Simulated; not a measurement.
## Geometry relaxation, with input and output: Si2H6 (part 2 of 2)

Continued. System: Si2H6, SMILES [SiH3][SiH3]. Method: RKS B3LYP/def2-SVP. It belongs to a series of runs on one base structure; here: end point B relaxed.

Geometry of the input (Å):
```
Si -0.3054  0.4450  -0.9708
Si 0.3349  -0.5051  0.9748
H  0.7807  0.9443  -1.8016
H  -1.0691  -0.4536  -1.8123
H  -1.2073  1.6681  -0.7190
H  -0.1590  -1.9215  1.0572
H  -0.2619  0.2463  2.1297
H  1.7730  -0.5367  1.1266
```

**Trajectory as extended XYZ, continued**
```
8
Properties=species:S:1:pos:R:3:forces:R:3 step=6 energy=-15848.81269
Si   -0.3502    0.4931   -1.0176   -0.0024  -0.0015  -0.0009
Si    0.3215   -0.5214    1.0139    0.0025   0.0018   0.0004
H     0.8407    0.9602   -1.7879    0.0000   0.0006   0.0015
H    -1.1066   -0.4792   -1.8614    0.0008   0.0003  -0.0014
H    -1.2299    1.6694   -0.7490   -0.0004  -0.0010   0.0003
H    -0.1690   -1.9300    1.0829   -0.0015   0.0010  -0.0006
H    -0.2312    0.2288    2.1806    0.0006   0.0005   0.0001
H     1.8106   -0.5340    1.1232    0.0004  -0.0017   0.0005
8
Properties=species:S:1:pos:R:3:forces:R:3 step=7 energy=-15848.81274
Si   -0.3500    0.4938   -1.0173   -0.0084  -0.0056  -0.0033
Si    0.3202   -0.5219    1.0140    0.0099   0.0060   0.0022
H     0.8409    0.9684   -1.7830   -0.0001   0.0003   0.0038
H    -1.0979   -0.4821   -1.8645    0.0008   0.0018  -0.0039
H    -1.2374    1.6648   -0.7508    0.0003  -0.0025   0.0017
H    -0.1764   -1.9282    1.0883   -0.0033   0.0038  -0.0035
H    -0.2233    0.2334    2.1817    0.0005   0.0004  -0.0007
H     1.8098   -0.5414    1.1163    0.0003  -0.0041   0.0038
8
Properties=species:S:1:pos:R:3:forces:R:3 step=8 energy=-15848.81077 accepted=F
Si   -0.3475    0.5024   -1.0126   -0.1277  -0.0181  -0.1116
Si    0.3044   -0.5285    1.0150    0.1332   0.0428   0.1218
H     0.8425    1.0890   -1.7121   -0.0923  -0.0420   0.0765
H    -0.9709   -0.5243   -1.9126    0.0561   0.1137   0.0407
H    -1.3484    1.5955   -0.7739    0.0942  -0.1095  -0.0144
H    -0.2871   -1.8986    1.1645    0.0216   0.1301  -0.0414
H    -0.1074    0.3028    2.1961    0.0423  -0.0876  -0.1189
H     1.8004   -0.6514    1.0202   -0.1274  -0.0292   0.0474
8
Properties=species:S:1:pos:R:3:forces:R:3 step=9 energy=-15848.81307
Si   -0.3490    0.4977   -1.0151   -0.0539  -0.0182  -0.0378
Si    0.3130   -0.5248    1.0145    0.0601   0.0240   0.0382
H     0.8416    1.0266   -1.7483   -0.0243  -0.0087   0.0281
H    -1.0366   -0.5025   -1.8884    0.0169   0.0340   0.0009
H    -1.2913    1.6309   -0.7616    0.0249  -0.0355   0.0005
H    -0.2302   -1.9133    1.1246   -0.0030   0.0435  -0.0187
H    -0.1670    0.2673    2.1885    0.0127  -0.0210  -0.0329
H     1.8056   -0.5950    1.0705   -0.0333  -0.0182   0.0218
8
Properties=species:S:1:pos:R:3:forces:R:3 step=10 energy=-15848.81352
Si   -0.3489    0.4981   -1.0148   -0.0652  -0.0130  -0.0553
Si    0.3124   -0.5250    1.0144    0.0707   0.0215   0.0582
H     0.8403    1.0477   -1.7372   -0.0394  -0.0146   0.0379
H    -1.0158   -0.5091   -1.8982    0.0278   0.0497   0.0132
H    -1.3105    1.6171   -0.7635    0.0391  -0.0519  -0.0031
H    -0.2500   -1.9061    1.1354    0.0030   0.0613  -0.0203
H    -0.1471    0.2802    2.1896    0.0203  -0.0344  -0.0521
H     1.8056   -0.6161    1.0590   -0.0563  -0.0185   0.0216
8
Properties=species:S:1:pos:R:3:forces:R:3 step=11 energy=-15848.81258 accepted=F
Si   -0.3489    0.4977   -1.0145   -0.1072   0.0470  -0.1750
Si    0.3141   -0.5241    1.0137    0.1106  -0.0337   0.1861
H     0.8306    1.1461   -1.6869   -0.1606  -0.0749   0.0991
H    -0.9211   -0.5375   -1.9469    0.0936   0.1628   0.1173
H    -1.3989    1.5490   -0.7688    0.1525  -0.1620  -0.0349
H    -0.3431   -1.8671    1.1815    0.0731   0.1916  -0.0257
H    -0.0545    0.3413    2.1907    0.0634  -0.1353  -0.1820
H     1.8078   -0.7187    1.0159   -0.2254   0.0047   0.0151
8
Properties=species:S:1:pos:R:3:forces:R:3 step=12 energy=-15848.81600
Si   -0.3505    0.4946   -1.0159   -0.0473   0.0282  -0.0854
Si    0.3182   -0.5220    1.0137    0.0515  -0.0224   0.0908
H     0.8325    1.0919   -1.7141   -0.0695  -0.0237   0.0451
H    -0.9755   -0.5191   -1.9260    0.0499   0.0648   0.0538
H    -1.3509    1.5812   -0.7618    0.0613  -0.0761  -0.0115
H    -0.2939   -1.8823    1.1511    0.0243   0.0850  -0.0071
H    -0.1038    0.3099    2.1871    0.0315  -0.0522  -0.0838
H     1.8097   -0.6673    1.0504   -0.1016  -0.0036  -0.0020
8
Properties=species:S:1:pos:R:3:forces:R:3 step=13 energy=-15848.81933
Si   -0.3487    0.4939   -1.0165   -0.0438   0.0406  -0.0985
Si    0.3203   -0.5222    1.0125    0.0470  -0.0396   0.1017
H     0.8202    1.1572   -1.6834   -0.1023  -0.0470   0.0625
H    -0.9110   -0.5354   -1.9527    0.0589   0.0961   0.0713
H    -1.4018    1.5317   -0.7594    0.0828  -0.0999  -0.0292
H    -0.3528   -1.8525    1.1820    0.0492   0.1202  -0.0093
H    -0.0463    0.3489    2.1783    0.0477  -0.0761  -0.1005
H     1.8062   -0.7349    1.0237   -0.1395   0.0058   0.0020
8
Properties=species:S:1:pos:R:3:forces:R:3 step=14 energy=-15848.82459
Si   -0.3537    0.4887   -1.0166   -0.0090   0.1079  -0.1522
Si    0.3251   -0.5171    1.0126    0.0193  -0.1171   0.1443
H     0.7982    1.2387   -1.6257   -0.1480  -0.0669   0.0661
H    -0.8223   -0.5434   -2.0043    0.0766   0.1027   0.1357
H    -1.4790    1.4556   -0.7752    0.1239  -0.1211  -0.0207
H    -0.4311   -1.7991    1.2238    0.0833   0.1521   0.0012
H     0.0534    0.3944    2.1765    0.0335  -0.0903  -0.1477
H     1.7953   -0.8310    0.9934   -0.1795   0.0328  -0.0267
8
Properties=species:S:1:pos:R:3:forces:R:3 step=15 energy=-15848.82687
Si   -0.3417    0.4964   -1.0151   -0.0969   0.0573  -0.1848
Si    0.3184   -0.5268    1.0085    0.0833  -0.0527   0.1884
H     0.7639    1.3548   -1.5801   -0.2030  -0.1631   0.1254
H    -0.6976   -0.5653   -2.0258    0.0639   0.2145   0.1414
H    -1.5499    1.3671   -0.7737    0.2005  -0.1634  -0.0727
H    -0.5210   -1.7483    1.2944    0.1454   0.2399  -0.0628
H     0.1474    0.4511    2.1440    0.0636  -0.1874  -0.1710
H     1.7665   -0.9421    0.9323   -0.2567   0.0550   0.0360
8
Properties=species:S:1:pos:R:3:forces:R:3 step=16 energy=-15848.83969
Si   -0.3509    0.4893   -1.0149   -0.0279   0.0995  -0.1411
Si    0.3233   -0.5172    1.0111    0.0230  -0.0984   0.1409
H     0.7430    1.3747   -1.5416   -0.1254  -0.0844   0.0591
H    -0.6605   -0.5524   -2.0526    0.0536   0.0974   0.1264
H    -1.5812    1.3259   -0.8040    0.1295  -0.1012  -0.0120
H    -0.5463   -1.7063    1.3075    0.0907   0.1319  -0.0196
H     0.2081    0.4521    2.1535    0.0145  -0.0873  -0.1416
H     1.7504   -0.9794    0.9257   -0.1579   0.0426  -0.0122
8
Properties=species:S:1:pos:R:3:forces:R:3 step=17 energy=-15848.84995
Si   -0.3485    0.4913   -1.0128   -0.0019   0.0017  -0.0029
Si    0.3202   -0.5192    1.0091    0.0000  -0.0004   0.0036
H     0.7052    1.4343   -1.4935   -0.0078   0.0037   0.0035
H    -0.5736   -0.5486   -2.0611    0.0096   0.0052  -0.0001
H    -1.6181    1.2533   -0.8167    0.0011  -0.0088  -0.0027
H    -0.5940   -1.6507    1.3481   -0.0002   0.0074   0.0056
H     0.2830    0.4750    2.1232    0.0076  -0.0021  -0.0054
H     1.7116   -1.0486    0.8884   -0.0084  -0.0067  -0.0016
```

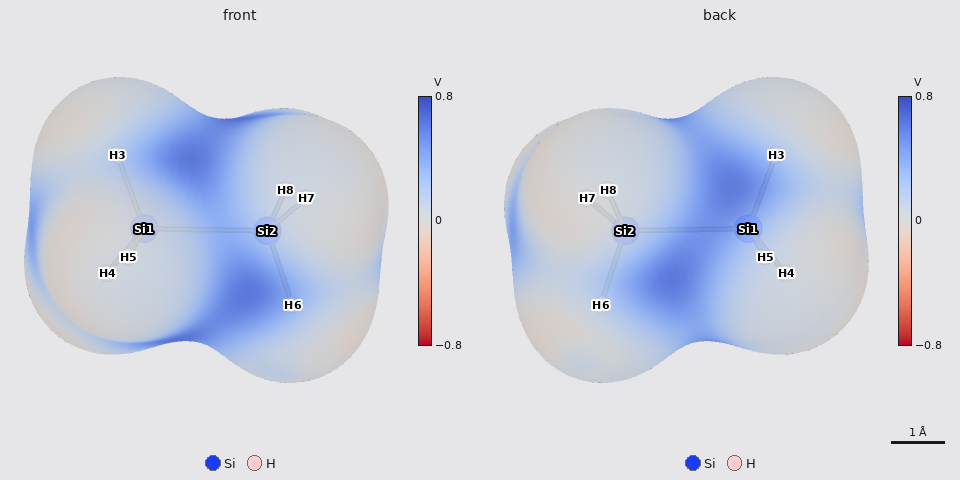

**Figure 1.** The molecular electrostatic potential painted on the density surface at 0.001 e/bohr³, seen at a tilt and from behind; red is negative and blue positive.

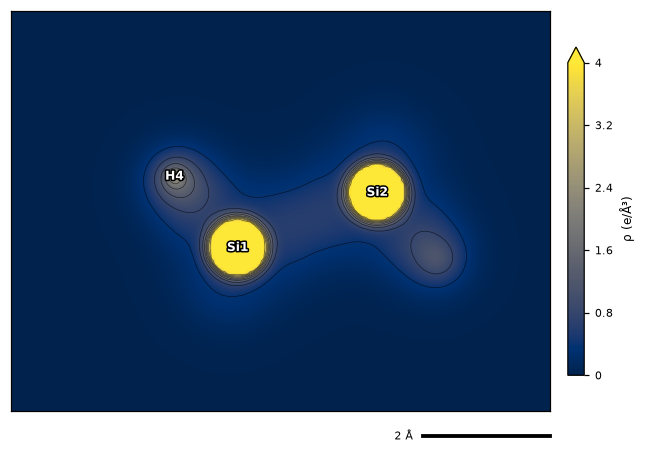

**Figure 2.** Total electron density on the plane of atoms Si2, Si1 and H4. Atoms in the plane: Si and H. Si–H (1.49 Å): ρ at the midpoint is about 0.75 e/Å³.

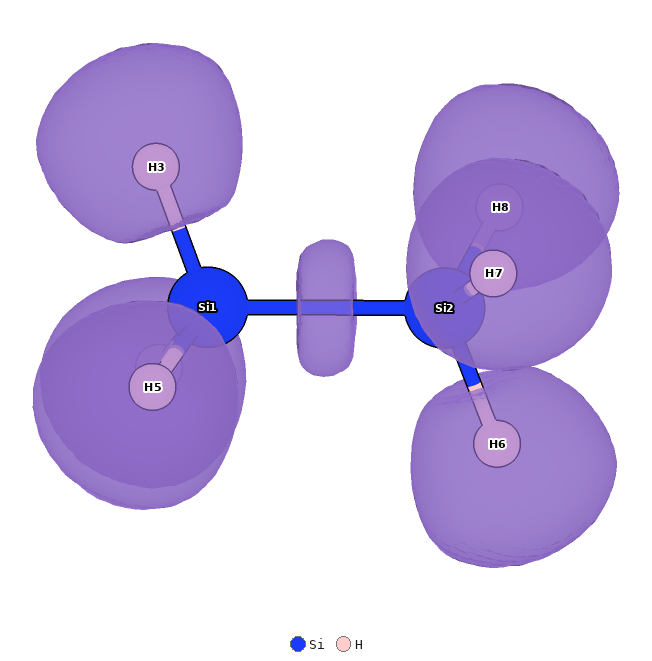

**Figure 3.** Isosurface of the ELF at 0.9 (purple), seen face on. Only the valence region is drawn (cores and ρ < 0.01 e/Å³ removed). Values along some short contacts: Si–H (1.49 Å): the ELF climbs to about 1 towards the hydrogen, as it does in any bond to H.

**Summary**

| quantity | value |
| --- | --- |
| outcome | converged |
| total energy | −15848.8502 eV |
| mean-field energy | −15848.8502 eV |
| largest force (length of the vector) at the end | 0.011 eV/Å |
| hardware | 1 thread of Intel Xeon (Granite Rapids), 128 GiB of memory available, shared host |
| wall time | 14 s |
| peak memory | 0.14 GiB |
